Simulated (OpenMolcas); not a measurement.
**PW91/aug-pcseg-1 (RICD fitting) run of C4H9ClO (2-chloroethyl ethyl ether)**

What is the vertical singlet–triplet gap of C4H9ClO (2-chloroethyl ethyl ether) at PW91/aug-pcseg-1 (RICD fitting)? 

The results are computed with OpenMolcas 26.06.

11 further runs of the same task are left out: 11 set aside as unsound or not needed.

### Step 1. Starting point

C4H9ClO has 15 atoms, charge 0, and is taken as a singlet. As SMILES, `CCOCCCl`. Geometry: relaxed at GFN2-xTB. This is one conformer, not always the lowest.

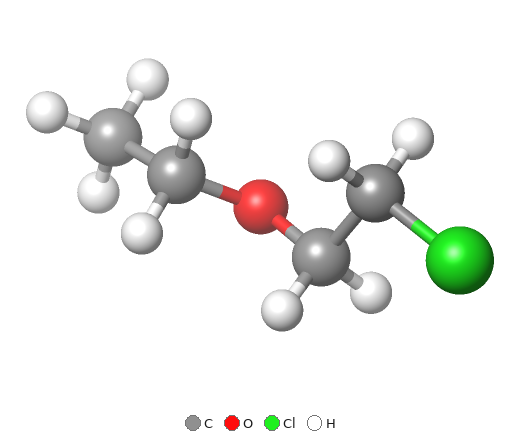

The structure, seen from a chosen angle (carbon grey, oxygen red, chlorine green, hydrogen white).

### Step 2. A single-point energy at PW91/aug-pcseg-1 (RICD fitting)

The input, job.input:

```
* C4H9ClO Kohn-Sham DFT
&GATEWAY
BASLIB
$CurrDir
COORD
15
bohr
C      0.87792896    -4.47415337    -0.23755747
C      1.14377563    -1.63950749     0.15104581
O     -0.88694296    -0.43369215    -1.10601891
C     -0.71439206     2.20368522    -1.27171009
C     -1.36521374     3.52089992     1.22072528
Cl    -1.46355509     6.84460692     0.75247005
H     -0.91073461    -5.11613113     0.53872312
H      0.91188734    -4.91035885    -2.24344506
H      2.41637390    -5.45939988     0.69838608
H      1.11420142    -1.19780290     2.18131087
H      2.94950343    -0.96653822    -0.63303935
H      1.18281738     2.78606102    -1.89265520
H     -2.08604977     2.75962375    -2.71391128
H      0.05170291     3.15954649     2.67118457
H     -3.22130274     2.92314175     1.88447269
BASIS
aug-pcseg-1
GROUP
NoSym
RICD
&SEWARD
&SCF
KSDFT
2
1.0 GGA_X_PW91
1.0 GGA_C_PW91
THRESHOLDS
1e-06 0.001 0.001 0.01
PRORBITALS
1 1
```

The basis set aug-pcseg-1 is read from a file made from the Basis Set Exchange's data (not shown).

Started as:

```sh
$ export MOLCAS_MEM=1860
$ pymolcas job.input > job.log
```

Output:

```text
--- Start Module: gateway ---
[...]
--- Stop Module: gateway /rc=_RC_ALL_IS_WELL_ ---
--- Start Module: seward ---
[...]
      Basis functions          223
--- Stop Module: seward /rc=_RC_ALL_IS_WELL_ ---
[...]
--- Start Module: scf ---
[...]
       Convergence after  10 Iterations
[...]
::    Total KS-DFT energy                            -693.1011999699
[...]
      Total spin, S                                     0.0000000000
[...]
      Total electronic charge=   58.000000
      Total            charge=   -0.000000
[...]
      Dipole Moment (debye):
      Origin of the operator (angstrom)=   -0.3117    1.0858    0.0366
                   X=  1.0174E+00               Y= -1.6427E+00               Z=  6.0373E-01           Total=  2.0244E+00
      Quadrupole Moment (debye*angstrom):
[...]
--- Stop Module: scf /rc=_RC_ALL_IS_WELL_ ---
[...]
```

Run time: 41 s. Hardware: 1 thread of Arm Neoverse V1, shared host; peak memory 0.45 GiB.

### Step 3. The triplet

job.input, as its differences from that of step 2:

```diff
@@ -1,6 +1,5 @@
-* C4H9ClO Kohn-Sham DFT
 &GATEWAY
-BASLIB
+BasLib
 $CurrDir
-COORD
+Coord
 15
@@ -22,5 +21,5 @@
 H     -3.22130274     2.92314175     1.88447269
-BASIS
+Basis
 aug-pcseg-1
-GROUP
+Group
 NoSym
@@ -29,2 +28,5 @@
 &SCF
+UHF
+Spin
+3
 KSDFT
@@ -33,5 +35,5 @@
 1.0 GGA_C_PW91
-THRESHOLDS
+Thresholds
 1e-06 0.001 0.001 0.01
-PRORBITALS
+PrOrbitals
 1 1
```

The basis set aug-pcseg-1 is read from a file made from the Basis Set Exchange's data (not shown).

Started as:

```sh
$ export MOLCAS_MEM=1860
$ pymolcas job.input > job.log
```

Output:

```text
--- Start Module: gateway ---
[...]
--- Stop Module: gateway /rc=_RC_ALL_IS_WELL_ ---
--- Start Module: seward ---
[...]
      Basis functions          223
--- Stop Module: seward /rc=_RC_ALL_IS_WELL_ ---
[...]
--- Start Module: scf ---
[...]
       Convergence after  28 Iterations
[...]
::    Total KS-DFT energy                            -692.8919673370
[...]
      Total spin, S                                     1.0005854071
[...]
      Total electronic charge=   58.000000
      Total            charge=   -0.000000
[...]
      Dipole Moment (debye):
      Origin of the operator (angstrom)=   -0.3117    1.0858    0.0366
                   X=  7.6901E-01               Y= -1.6781E+00               Z= -1.0346E+00           Total=  2.1161E+00
      Quadrupole Moment (debye*angstrom):
[...]
--- Stop Module: scf /rc=_RC_ALL_IS_WELL_ ---
[...]
```

It took 2.8 min on 1 thread of Arm Neoverse V1, shared host; peak memory 0.46 GiB.

### Step 4. Outcome

Level: PW91/aug-pcseg-1 (RICD fitting).

| quantity | value |
| --- | --- |
| singlet: total energy | -693.10120 Eh |
| singlet: dipole moment | 2.02 D |
| singlet: HOMO energy | -6.22 eV |
| singlet: LUMO energy | -0.90 eV |
| singlet: HOMO–LUMO gap | 5.32 eV |
| triplet: total energy | -692.89197 Eh |
| triplet: dipole moment | 2.12 D |
| triplet: HOMO energy (highest over α and β) | -1.51 eV |
| triplet: ⟨S²⟩ | 2.002 |
| vertical energy of the triplet above the singlet | 5.694 eV |

**Reading.** At this shape the triplet lies 5.69 eV (549 kJ/mol) above the singlet. Mulliken charges (singlet) run from -1.51 on O3 to +0.59 on C4; in a basis this large or diffuse they mean little.
